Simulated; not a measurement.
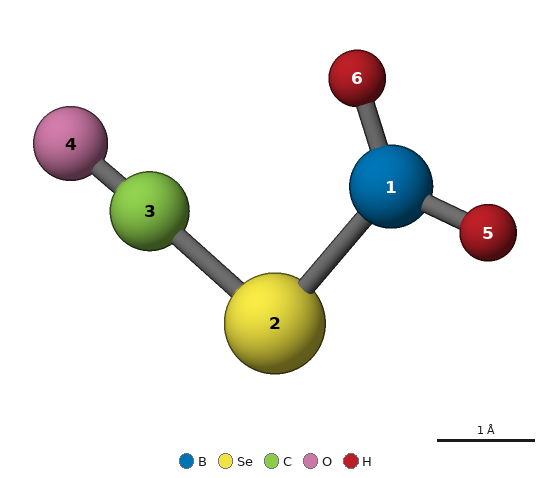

Orthographic view with a scale bar. State: charge +1, singlet. The computed structure is the end point of a PBE0-D4/def2-TZVP optimisation. No frequency run is at hand to confirm it as a minimum.

Write Cartesian coordinates in Å in the frame of the picture: x to the right, y up, z towards the viewer, origin at the mean of the atomic positions.

```xyz
6
CH2BOSe
B    1.07   0.10   0.48
Se  -0.14  -1.33  -0.21
C   -1.45  -0.16  -0.65
O   -2.27   0.55  -0.94
H    2.08  -0.38   0.87
H    0.71   1.22   0.45
```

The PBE0-D4/def2-TZVP run behind this (6 atoms in its input) took 11 s (wall time) on 2 threads of AMD EPYC 9R45. The host was shared with other jobs. The program was a development build.
